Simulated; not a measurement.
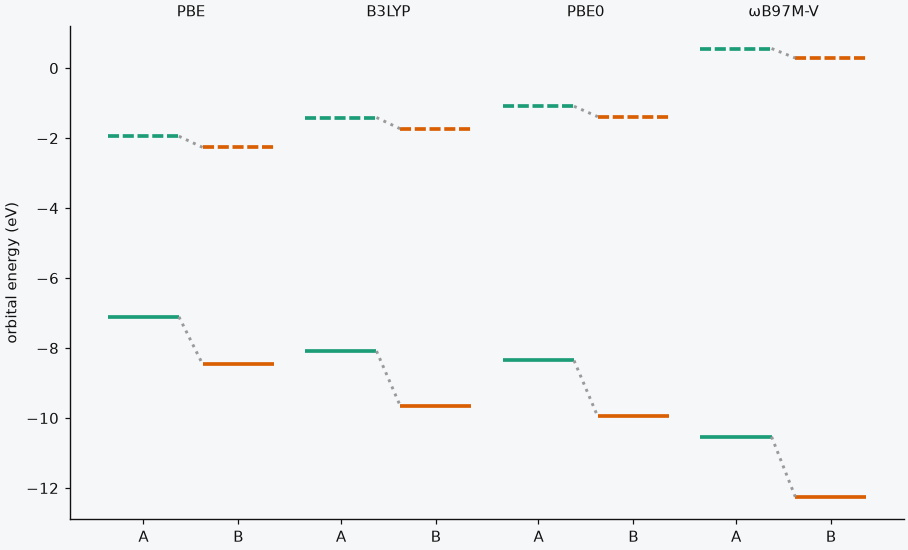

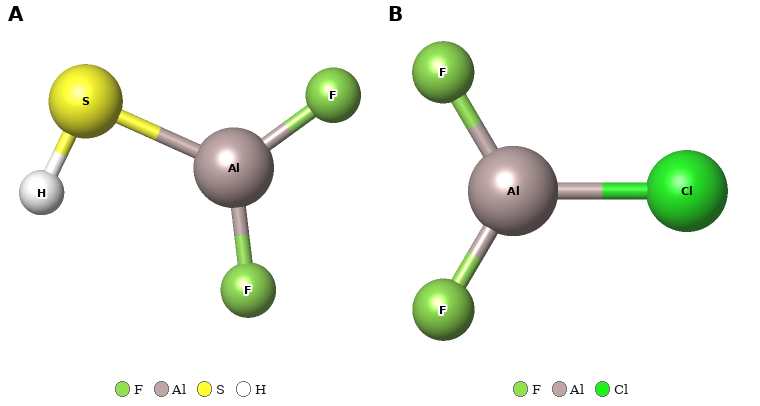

One change: A, AlHSF₂ (SMILES [F][Al]([F])[SH]), becomes B, AlClF₂ (SMILES [F][Al]([F])[Cl]). SH on Al is replaced by Cl. HOMO (solid) and LUMO (dashed) computed in def2-TZVPP at PBE0-D4/def2-TZVP geometries, both minima by their frequencies, gas phase. Empty levels above zero depend strongly on the basis.

What does the change do to HOMO and LUMO?

Answer. PBE: the HOMO falls by 1.36 eV, the LUMO falls by 0.32 eV, and the separation goes from 5.16 to 6.20 eV. B3LYP: the HOMO falls by 1.57 eV, the LUMO falls by 0.32 eV, and the separation goes from 6.67 to 7.92 eV. PBE0: the HOMO falls by 1.60 eV, the LUMO falls by 0.30 eV, and the separation goes from 7.27 to 8.57 eV. ωB97M-V: the HOMO falls by 1.72 eV, the LUMO falls by 0.27 eV, and the separation goes from 11.10 to 12.54 eV.

Do the functionals agree on the effect?

Answer. They agree on the direction for both levels; the HOMO shift lies between −1.72 and −1.36 eV and the LUMO shift between −0.32 and −0.27 eV, while the separations themselves differ by up to 6.3 eV between functionals.
